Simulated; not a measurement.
BH₄ClO₂: molecular dynamics (part 1 of 5)

The run: molecular dynamics of BH₄ClO₂. Method and program: RKS B3LYP/def2-SVP.

It belongs to a series of runs on one base structure; here: dynamics from the highest image of the converged band. Figures and captions count atoms from 1; the log counts them from 0 in places.

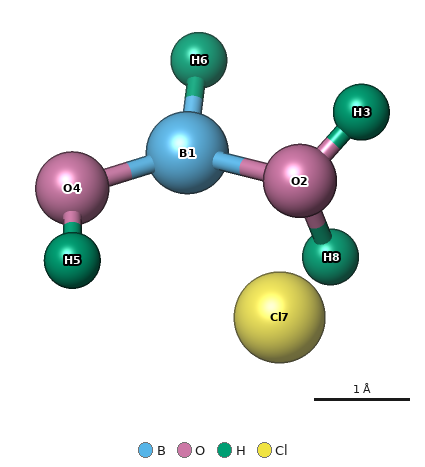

*The structure as given in the input (ball-and-stick view, seen at a tilt; atoms are numbered from 1 in the order of the input).*

Bond lengths as drawn: B–H 1.20 Å, B–O 1.34 to 1.54 Å and H–O 0.97 to 1.14 Å.

**Input**
```yaml
crystal:
  periodic: [false, false, false]
  atoms:
    - { symbol: B, position_ang: [-0.036601, 0.010329, -0.028121] }
    - { symbol: O, position_ang: [-0.119747, -0.098833, 1.502654] }
    - { symbol: H, position_ang: [-1.022513, -0.315187, 1.78689] }
    - { symbol: O, position_ang: [1.080882, -0.478675, -0.594285] }
    - { symbol: H, position_ang: [1.869953, -0.45107, -0.03789] }
    - { symbol: H, position_ang: [-1.086498, -0.041463, -0.602764] }
    - { symbol: Cl, position_ang: [0.249204, 2.276864, 0.485141] }
    - { symbol: H, position_ang: [0.017021, 1.030834, 1.542974] }
basis:
  gaussian: { orbitals: def2-SVP }
hamiltonian:
  xc: b3lyp
md:
  timestep: 0.5
  n_steps: 200
  ensemble: nve
  temperature: 100.0
  initial_velocities: maxwell_boltzmann
  seed: 3502
```

Machine: 1 thread of Arm Neoverse V1, 24 GiB of memory available, shared host.

Launch command:
```bash
dft run input.yaml --threads 1 --pin off --max-ram 2048MiB --backend cpu --events-out ev --progress --plain --runs-dir out
```

**The program's output**
```
Engine: dft, aarch64-unknown-linux-gnu
Functional definition: B3LYP
  parameter a0 = 0.2
  parameter ax = 0.72
  parameter ac = 0.81
  exchange = (1 - a0 - ax)*slater_x + ax*b88_x + a0*exact_x
  correlation = (1 - ac)*vwn_rpa_c + ac*lyp_c
840 factors; integrals over basis functions are off by at most 4.0e-4 eV
mean field evaluation 1: about -17347.4415 eV, gradient 5.7e1 eV
mean field evaluation 2: about -17338.9502 eV, gradient 8.9e1 eV
mean field evaluation 4: about -17353.0187 eV, gradient 2.6e0 eV
mean field evaluation 8: about -17353.0620 eV, gradient 3.1e-2 eV
mean field -17353.06200255 eV, -637.7132662658 hartree, gradient 1.3e-5 eV, S^2 0.000000; 0 other end points of the search recorded, 0 dependent functions left out
the calculation of the forces begins
reference -17353.06220101 eV, -637.7132735591 hartree; 21, 21 occupied and 59, 59 virtual orbitals, 840 factors
md step     0: t =     0.00 fs  T =   100.0 K  F+E_penalty+E_count = -17353.06200255 eV  E_kin = 0.077556 eV  conserved = -17352.98444655 eV  (26 SCF iters)
these checks for a lower state are left out or cut short: starts, cluster_reference, orbital_swaps, neighbouring_geometries, increment
840 factors; integrals over basis functions are off by at most 4.0e-4 eV
mean field evaluation 16: about -17353.0251 eV, gradient 9.4e-1 eV
mean field -17353.05800422 eV, -637.7131193299 hartree, gradient 2.7e-5 eV, S^2 0.000000; 0 other end points of the search recorded, 0 dependent functions left out
the calculation of the forces begins
reference -17353.05820252 eV, -637.7131266173 hartree; 21, 21 occupied and 59, 59 virtual orbitals, 840 factors
md step     1: t =     0.50 fs  T =    95.0 K  F+E_penalty+E_count = -17353.05800422 eV  E_kin = 0.073689 eV  conserved = -17352.98431488 eV  (30 SCF iters)
[... from here on the SCF iterations and repeated set-up lines of each step are left out, up to the last step ...]
md step     2: t =     1.00 fs  T =    82.1 K  F+E_penalty+E_count = -17353.04775943 eV  E_kin = 0.063698 eV  conserved = -17352.98406152 eV  (30 SCF iters)
md step     3: t =     1.50 fs  T =    66.2 K  F+E_penalty+E_count = -17353.03514868 eV  E_kin = 0.051350 eV  conserved = -17352.98379847 eV  (30 SCF iters)
md step     4: t =     2.00 fs  T =    52.4 K  F+E_penalty+E_count = -17353.02429068 eV  E_kin = 0.040678 eV  conserved = -17352.98361277 eV  (31 SCF iters)
md step     5: t =     2.50 fs  T =    44.6 K  F+E_penalty+E_count = -17353.01812368 eV  E_kin = 0.034569 eV  conserved = -17352.98355486 eV  (25 SCF iters)
md step     6: t =     3.00 fs  T =    43.8 K  F+E_penalty+E_count = -17353.01757962 eV  E_kin = 0.033944 eV  conserved = -17352.98363577 eV  (25 SCF iters)
md step     7: t =     3.50 fs  T =    48.4 K  F+E_penalty+E_count = -17353.02139764 eV  E_kin = 0.037569 eV  conserved = -17352.98382863 eV  (25 SCF iters)
md step     8: t =     4.00 fs  T =    54.8 K  F+E_penalty+E_count = -17353.02658784 eV  E_kin = 0.042524 eV  conserved = -17352.98406360 eV  (30 SCF iters)
md step     9: t =     4.50 fs  T =    58.5 K  F+E_penalty+E_count = -17353.02957708 eV  E_kin = 0.045342 eV  conserved = -17352.98423467 eV  (30 SCF iters)
md step    10: t =     5.00 fs  T =    56.3 K  F+E_penalty+E_count = -17353.02788308 eV  E_kin = 0.043648 eV  conserved = -17352.98423463 eV  (30 SCF iters)
md step    11: t =     5.50 fs  T =    48.6 K  F+E_penalty+E_count = -17353.02171539 eV  E_kin = 0.037688 eV  conserved = -17352.98402720 eV  (30 SCF iters)
md step    12: t =     6.00 fs  T =    39.6 K  F+E_penalty+E_count = -17353.01441381 eV  E_kin = 0.030701 eV  conserved = -17352.98371273 eV  (24 SCF iters)
md step    13: t =     6.50 fs  T =    35.2 K  F+E_penalty+E_count = -17353.01082882 eV  E_kin = 0.027328 eV  conserved = -17352.98350052 eV  (24 SCF iters)
md step    14: t =     7.00 fs  T =    39.5 K  F+E_penalty+E_count = -17353.01416583 eV  E_kin = 0.030608 eV  conserved = -17352.98355743 eV  (24 SCF iters)
md step    15: t =     7.50 fs  T =    51.2 K  F+E_penalty+E_count = -17353.02353174 eV  E_kin = 0.039673 eV  conserved = -17352.98385873 eV  (24 SCF iters)
md step    16: t =     8.00 fs  T =    64.6 K  F+E_penalty+E_count = -17353.03430321 eV  E_kin = 0.050095 eV  conserved = -17352.98420798 eV  (30 SCF iters)
md step    17: t =     8.50 fs  T =    73.0 K  F+E_penalty+E_count = -17353.04103860 eV  E_kin = 0.056638 eV  conserved = -17352.98440100 eV  (30 SCF iters)
md step    18: t =     9.00 fs  T =    72.5 K  F+E_penalty+E_count = -17353.04057290 eV  E_kin = 0.056211 eV  conserved = -17352.98436205 eV  (27 SCF iters)
md step    19: t =     9.50 fs  T =    63.4 K  F+E_penalty+E_count = -17353.03328254 eV  E_kin = 0.049136 eV  conserved = -17352.98414704 eV  (31 SCF iters)
md step    20: t =    10.00 fs  T =    49.6 K  F+E_penalty+E_count = -17353.02233928 eV  E_kin = 0.038468 eV  conserved = -17352.98387118 eV  (31 SCF iters)
md step    21: t =    10.50 fs  T =    36.5 K  F+E_penalty+E_count = -17353.01196771 eV  E_kin = 0.028326 eV  conserved = -17352.98364182 eV  (25 SCF iters)
md step    22: t =    11.00 fs  T =    28.6 K  F+E_penalty+E_count = -17353.00573926 eV  E_kin = 0.022210 eV  conserved = -17352.98352895 eV  (25 SCF iters)
md step    23: t =    11.50 fs  T =    28.2 K  F+E_penalty+E_count = -17353.00542324 eV  E_kin = 0.021863 eV  conserved = -17352.98356034 eV  (24 SCF iters)
md step    24: t =    12.00 fs  T =    34.5 K  F+E_penalty+E_count = -17353.01051854 eV  E_kin = 0.026794 eV  conserved = -17352.98372413 eV  (23 SCF iters)
md step    25: t =    12.50 fs  T =    44.5 K  F+E_penalty+E_count = -17353.01845423 eV  E_kin = 0.034486 eV  conserved = -17352.98396797 eV  (25 SCF iters)
md step    26: t =    13.00 fs  T =    53.2 K  F+E_penalty+E_count = -17353.02545999 eV  E_kin = 0.041261 eV  conserved = -17352.98419936 eV  (31 SCF iters)
md step    27: t =    13.50 fs  T =    56.4 K  F+E_penalty+E_count = -17353.02805775 eV  E_kin = 0.043755 eV  conserved = -17352.98430312 eV  (31 SCF iters)
md step    28: t =    14.00 fs  T =    52.4 K  F+E_penalty+E_count = -17353.02484314 eV  E_kin = 0.040650 eV  conserved = -17352.98419337 eV  (32 SCF iters)
md step    29: t =    14.50 fs  T =    43.6 K  F+E_penalty+E_count = -17353.01771901 eV  E_kin = 0.033828 eV  conserved = -17352.98389137 eV  (31 SCF iters)
md step    30: t =    15.00 fs  T =    36.0 K  F+E_penalty+E_count = -17353.01144836 eV  E_kin = 0.027887 eV  conserved = -17352.98356142 eV  (25 SCF iters)
md step    31: t =    15.50 fs  T =    35.7 K  F+E_penalty+E_count = -17353.01109621 eV  E_kin = 0.027669 eV  conserved = -17352.98342706 eV  (24 SCF iters)
md step    32: t =    16.00 fs  T =    45.3 K  F+E_penalty+E_count = -17353.01869500 eV  E_kin = 0.035101 eV  conserved = -17352.98359389 eV  (24 SCF iters)
md step    33: t =    16.50 fs  T =    61.6 K  F+E_penalty+E_count = -17353.03169428 eV  E_kin = 0.047740 eV  conserved = -17352.98395387 eV  (24 SCF iters)
md step    34: t =    17.00 fs  T =    77.7 K  F+E_penalty+E_count = -17353.04454975 eV  E_kin = 0.060269 eV  conserved = -17352.98428054 eV  (31 SCF iters)
md step    35: t =    17.50 fs  T =    87.3 K  F+E_penalty+E_count = -17353.05210529 eV  E_kin = 0.067699 eV  conserved = -17352.98440584 eV  (31 SCF iters)
md step    36: t =    18.00 fs  T =    87.5 K  F+E_penalty+E_count = -17353.05220466 eV  E_kin = 0.067899 eV  conserved = -17352.98430614 eV  (31 SCF iters)
md step    37: t =    18.50 fs  T =    80.1 K  F+E_penalty+E_count = -17353.04617885 eV  E_kin = 0.062113 eV  conserved = -17352.98406606 eV  (32 SCF iters)
md step    38: t =    19.00 fs  T =    69.4 K  F+E_penalty+E_count = -17353.03763135 eV  E_kin = 0.053830 eV  conserved = -17352.98380101 eV  (27 SCF iters)
md step    39: t =    19.50 fs  T =    60.7 K  F+E_penalty+E_count = -17353.03065243 eV  E_kin = 0.047046 eV  conserved = -17352.98360606 eV  (31 SCF iters)
md step    40: t =    20.00 fs  T =    57.7 K  F+E_penalty+E_count = -17353.02829910 eV  E_kin = 0.044763 eV  conserved = -17352.98353561 eV  (25 SCF iters)
md step    41: t =    20.50 fs  T =    62.0 K  F+E_penalty+E_count = -17353.03168524 eV  E_kin = 0.048080 eV  conserved = -17352.98360502 eV  (25 SCF iters)
md step    42: t =    21.00 fs  T =    72.1 K  F+E_penalty+E_count = -17353.03972551 eV  E_kin = 0.055935 eV  conserved = -17352.98379075 eV  (31 SCF iters)
md step    43: t =    21.50 fs  T =    84.5 K  F+E_penalty+E_count = -17353.04953868 eV  E_kin = 0.065511 eV  conserved = -17352.98402724 eV  (31 SCF iters)
md step    44: t =    22.00 fs  T =    94.5 K  F+E_penalty+E_count = -17353.05752887 eV  E_kin = 0.073318 eV  conserved = -17352.98421085 eV  (31 SCF iters)
md step    45: t =    22.50 fs  T =    99.0 K  F+E_penalty+E_count = -17353.06103465 eV  E_kin = 0.076806 eV  conserved = -17352.98422873 eV  (31 SCF iters)
md step    46: t =    23.00 fs  T =    98.0 K  F+E_penalty+E_count = -17353.06003711 eV  E_kin = 0.076012 eV  conserved = -17352.98402539 eV  (31 SCF iters)
md step    47: t =    23.50 fs  T =    95.7 K  F+E_penalty+E_count = -17353.05789433 eV  E_kin = 0.074217 eV  conserved = -17352.98367780 eV  (30 SCF iters)
md step    48: t =    24.00 fs  T =    98.8 K  F+E_penalty+E_count = -17353.06005559 eV  E_kin = 0.076663 eV  conserved = -17352.98339259 eV  (31 SCF iters)
md step    49: t =    24.50 fs  T =   112.9 K  F+E_penalty+E_count = -17353.07091654 eV  E_kin = 0.087546 eV  conserved = -17352.98337101 eV  (30 SCF iters)
md step    50: t =    25.00 fs  T =   138.2 K  F+E_penalty+E_count = -17353.09084725 eV  E_kin = 0.107210 eV  conserved = -17352.98363705 eV  (30 SCF iters)
md step    51: t =    25.50 fs  T =   170.0 K  F+E_penalty+E_count = -17353.11584586 eV  E_kin = 0.131831 eV  conserved = -17352.98401486 eV  (30 SCF iters)
md step    52: t =    26.00 fs  T =   201.0 K  F+E_penalty+E_count = -17353.14013731 eV  E_kin = 0.155856 eV  conserved = -17352.98428161 eV  (30 SCF iters)
md step    53: t =    26.50 fs  T =   225.9 K  F+E_penalty+E_count = -17353.15954071 eV  E_kin = 0.175214 eV  conserved = -17352.98432634 eV  (30 SCF iters)
md step    54: t =    27.00 fs  T =   243.8 K  F+E_penalty+E_count = -17353.17326025 eV  E_kin = 0.189080 eV  conserved = -17352.98418042 eV  (30 SCF iters)
md step    55: t =    27.50 fs  T =   257.3 K  F+E_penalty+E_count = -17353.18352588 eV  E_kin = 0.199575 eV  conserved = -17352.98395074 eV  (30 SCF iters)
md step    56: t =    28.00 fs  T =   271.1 K  F+E_penalty+E_count = -17353.19399260 eV  E_kin = 0.210247 eV  conserved = -17352.98374513 eV  (30 SCF iters)
md step    57: t =    28.50 fs  T =   289.3 K  F+E_penalty+E_count = -17353.20802724 eV  E_kin = 0.224391 eV  conserved = -17352.98363579 eV  (27 SCF iters)
md step    58: t =    29.00 fs  T =   314.4 K  F+E_penalty+E_count = -17353.22750772 eV  E_kin = 0.243855 eV  conserved = -17352.98365317 eV  (30 SCF iters)
md step    59: t =    29.50 fs  T =   346.2 K  F+E_penalty+E_count = -17353.25228357 eV  E_kin = 0.268491 eV  conserved = -17352.98379247 eV  (30 SCF iters)
md step    60: t =    30.00 fs  T =   382.0 K  F+E_penalty+E_count = -17353.28024898 eV  E_kin = 0.296235 eV  conserved = -17352.98401412 eV  (30 SCF iters)
md step    61: t =    30.50 fs  T =   417.5 K  F+E_penalty+E_count = -17353.30801084 eV  E_kin = 0.323769 eV  conserved = -17352.98424207 eV  (30 SCF iters)
md step    62: t =    31.00 fs  T =   448.4 K  F+E_penalty+E_count = -17353.33214950 eV  E_kin = 0.347778 eV  conserved = -17352.98437101 eV  (30 SCF iters)
md step    63: t =    31.50 fs  T =   472.6 K  F+E_penalty+E_count = -17353.35086859 eV  E_kin = 0.366556 eV  conserved = -17352.98431222 eV  (32 SCF iters)
md step    64: t =    32.00 fs  T =   491.5 K  F+E_penalty+E_count = -17353.36528988 eV  E_kin = 0.381217 eV  conserved = -17352.98407289 eV  (31 SCF iters)
md step    65: t =    32.50 fs  T =   509.8 K  F+E_penalty+E_count = -17353.37921911 eV  E_kin = 0.395414 eV  conserved = -17352.98380525 eV  (31 SCF iters)
md step    66: t =    33.00 fs  T =   532.6 K  F+E_penalty+E_count = -17353.39677310 eV  E_kin = 0.413044 eV  conserved = -17352.98372872 eV  (31 SCF iters)
md step    67: t =    33.50 fs  T =   561.1 K  F+E_penalty+E_count = -17353.41912046 eV  E_kin = 0.435178 eV  conserved = -17352.98394276 eV  (30 SCF iters)
md step    68: t =    34.00 fs  T =   591.5 K  F+E_penalty+E_count = -17353.44304036 eV  E_kin = 0.458720 eV  conserved = -17352.98432063 eV  (30 SCF iters)
md step    69: t =    34.50 fs  T =   616.6 K  F+E_penalty+E_count = -17353.46279396 eV  E_kin = 0.478179 eV  conserved = -17352.98461513 eV  (30 SCF iters)
md step    70: t =    35.00 fs  T =   630.7 K  F+E_penalty+E_count = -17353.47380853 eV  E_kin = 0.489152 eV  conserved = -17352.98465615 eV  (30 SCF iters)
md step    71: t =    35.50 fs  T =   632.9 K  F+E_penalty+E_count = -17353.47531564 eV  E_kin = 0.490873 eV  conserved = -17352.98444218 eV  (30 SCF iters)
md step    72: t =    36.00 fs  T =   627.2 K  F+E_penalty+E_count = -17353.47050336 eV  E_kin = 0.486412 eV  conserved = -17352.98409145 eV  (30 SCF iters)
md step    73: t =    36.50 fs  T =   620.2 K  F+E_penalty+E_count = -17353.46477817 eV  E_kin = 0.481027 eV  conserved = -17352.98375073 eV  (30 SCF iters)
md step    74: t =    37.00 fs  T =   618.8 K  F+E_penalty+E_count = -17353.46348471 eV  E_kin = 0.479950 eV  conserved = -17352.98353423 eV  (30 SCF iters)
md step    75: t =    37.50 fs  T =   627.4 K  F+E_penalty+E_count = -17353.47005950 eV  E_kin = 0.486555 eV  conserved = -17352.98350440 eV  (27 SCF iters)
md step    76: t =    38.00 fs  T =   646.4 K  F+E_penalty+E_count = -17353.48499769 eV  E_kin = 0.501327 eV  conserved = -17352.98367042 eV  (31 SCF iters)
md step    77: t =    38.50 fs  T =   672.7 K  F+E_penalty+E_count = -17353.50570825 eV  E_kin = 0.521723 eV  conserved = -17352.98398571 eV  (30 SCF iters)
md step    78: t =    39.00 fs  T =   700.1 K  F+E_penalty+E_count = -17353.52729482 eV  E_kin = 0.542950 eV  conserved = -17352.98434487 eV  (31 SCF iters)
md step    79: t =    39.50 fs  T =   721.7 K  F+E_penalty+E_count = -17353.54427991 eV  E_kin = 0.559687 eV  conserved = -17352.98459316 eV  (31 SCF iters)
md step    80: t =    40.00 fs  T =   733.0 K  F+E_penalty+E_count = -17353.55303595 eV  E_kin = 0.568457 eV  conserved = -17352.98457875 eV  (31 SCF iters)
md step    81: t =    40.50 fs  T =   734.7 K  F+E_penalty+E_count = -17353.55404688 eV  E_kin = 0.569792 eV  conserved = -17352.98425463 eV  (31 SCF iters)
md step    82: t =    41.00 fs  T =   733.3 K  F+E_penalty+E_count = -17353.55246458 eV  E_kin = 0.568698 eV  conserved = -17352.98376690 eV  (30 SCF iters)
md step    83: t =    41.50 fs  T =   738.0 K  F+E_penalty+E_count = -17353.55576880 eV  E_kin = 0.572362 eV  conserved = -17352.98340717 eV  (31 SCF iters)
md step    84: t =    42.00 fs  T =   755.6 K  F+E_penalty+E_count = -17353.56938375 eV  E_kin = 0.585983 eV  conserved = -17352.98340105 eV  (31 SCF iters)
md step    85: t =    42.50 fs  T =   786.0 K  F+E_penalty+E_count = -17353.59334862 eV  E_kin = 0.609624 eV  conserved = -17352.98372446 eV  (30 SCF iters)
md step    86: t =    43.00 fs  T =   823.3 K  F+E_penalty+E_count = -17353.62265880 eV  E_kin = 0.638511 eV  conserved = -17352.98414823 eV  (30 SCF iters)
md step    87: t =    43.50 fs  T =   859.0 K  F+E_penalty+E_count = -17353.65066526 eV  E_kin = 0.666224 eV  conserved = -17352.98444168 eV  (30 SCF iters)
md step    88: t =    44.00 fs  T =   887.2 K  F+E_penalty+E_count = -17353.67261570 eV  E_kin = 0.688104 eV  conserved = -17352.98451180 eV  (31 SCF iters)
md step    89: t =    44.50 fs  T =   906.2 K  F+E_penalty+E_count = -17353.68721378 eV  E_kin = 0.702818 eV  conserved = -17352.98439561 eV  (30 SCF iters)
md step    90: t =    45.00 fs  T =   918.0 K  F+E_penalty+E_count = -17353.69615505 eV  E_kin = 0.711960 eV  conserved = -17352.98419518 eV  (30 SCF iters)
md step    91: t =    45.50 fs  T =   926.6 K  F+E_penalty+E_count = -17353.70261946 eV  E_kin = 0.718621 eV  conserved = -17352.98399839 eV  (31 SCF iters)
md step    92: t =    46.00 fs  T =   935.9 K  F+E_penalty+E_count = -17353.70971225 eV  E_kin = 0.725826 eV  conserved = -17352.98388591 eV  (31 SCF iters)
md step    93: t =    46.50 fs  T =   948.1 K  F+E_penalty+E_count = -17353.71921427 eV  E_kin = 0.735316 eV  conserved = -17352.98389803 eV  (26 SCF iters)
md step    94: t =    47.00 fs  T =   963.1 K  F+E_penalty+E_count = -17353.73094480 eV  E_kin = 0.746914 eV  conserved = -17352.98403057 eV  (31 SCF iters)
md step    95: t =    47.50 fs  T =   978.2 K  F+E_penalty+E_count = -17353.74286510 eV  E_kin = 0.758640 eV  conserved = -17352.98422488 eV  (30 SCF iters)
md step    96: t =    48.00 fs  T =   989.8 K  F+E_penalty+E_count = -17353.75204521 eV  E_kin = 0.767672 eV  conserved = -17352.98437282 eV  (30 SCF iters)
md step    97: t =    48.50 fs  T =   995.4 K  F+E_penalty+E_count = -17353.75636170 eV  E_kin = 0.772005 eV  conserved = -17352.98435708 eV  (30 SCF iters)
md step    98: t =    49.00 fs  T =   995.5 K  F+E_penalty+E_count = -17353.75624195 eV  E_kin = 0.772106 eV  conserved = -17352.98413593 eV  (30 SCF iters)
md step    99: t =    49.50 fs  T =   994.6 K  F+E_penalty+E_count = -17353.75517206 eV  E_kin = 0.771350 eV  conserved = -17352.98382187 eV  (30 SCF iters)
md step   100: t =    50.00 fs  T =   998.3 K  F+E_penalty+E_count = -17353.75789671 eV  E_kin = 0.774249 eV  conserved = -17352.98364787 eV  (31 SCF iters)
md step   101: t =    50.50 fs  T =  1009.8 K  F+E_penalty+E_count = -17353.76693923 eV  E_kin = 0.783154 eV  conserved = -17352.98378486 eV  (31 SCF iters)
md step   102: t =    51.00 fs  T =  1026.3 K  F+E_penalty+E_count = -17353.78012754 eV  E_kin = 0.795959 eV  conserved = -17352.98416901 eV  (30 SCF iters)
md step   103: t =    51.50 fs  T =  1040.6 K  F+E_penalty+E_count = -17353.79156252 eV  E_kin = 0.807021 eV  conserved = -17352.98454158 eV  (31 SCF iters)
md step   104: t =    52.00 fs  T =  1045.4 K  F+E_penalty+E_count = -17353.79545252 eV  E_kin = 0.810791 eV  conserved = -17352.98466146 eV  (31 SCF iters)
md step   105: t =    52.50 fs  T =  1038.4 K  F+E_penalty+E_count = -17353.78977026 eV  E_kin = 0.805305 eV  conserved = -17352.98446558 eV  (31 SCF iters)
md step   106: t =    53.00 fs  T =  1022.8 K  F+E_penalty+E_count = -17353.77731854 eV  E_kin = 0.793252 eV  conserved = -17352.98406661 eV  (31 SCF iters)
md step   107: t =    53.50 fs  T =  1006.3 K  F+E_penalty+E_count = -17353.76410523 eV  E_kin = 0.780457 eV  conserved = -17352.98364844 eV  (31 SCF iters)
md step   108: t =    54.00 fs  T =   996.8 K  F+E_penalty+E_count = -17353.75648240 eV  E_kin = 0.773094 eV  conserved = -17352.98338850 eV  (31 SCF iters)
md step   109: t =    54.50 fs  T =   999.4 K  F+E_penalty+E_count = -17353.75849642 eV  E_kin = 0.775127 eV  conserved = -17352.98336935 eV  (31 SCF iters)
md step   110: t =    55.00 fs  T =  1014.6 K  F+E_penalty+E_count = -17353.77048066 eV  E_kin = 0.786893 eV  conserved = -17352.98358740 eV  (26 SCF iters)
md step   111: t =    55.50 fs  T =  1038.1 K  F+E_penalty+E_count = -17353.78906257 eV  E_kin = 0.805099 eV  conserved = -17352.98396334 eV  (31 SCF iters)
md step   112: t =    56.00 fs  T =  1062.5 K  F+E_penalty+E_count = -17353.80839925 eV  E_kin = 0.824030 eV  conserved = -17352.98436906 eV  (31 SCF iters)
```

Cost: the B3LYP/def2-SVP dynamics run behind this (8 atoms in its input) took 9.8 min of wall time on one thread of Arm Neoverse V1. The machine was shared with other jobs. The program was a development build.
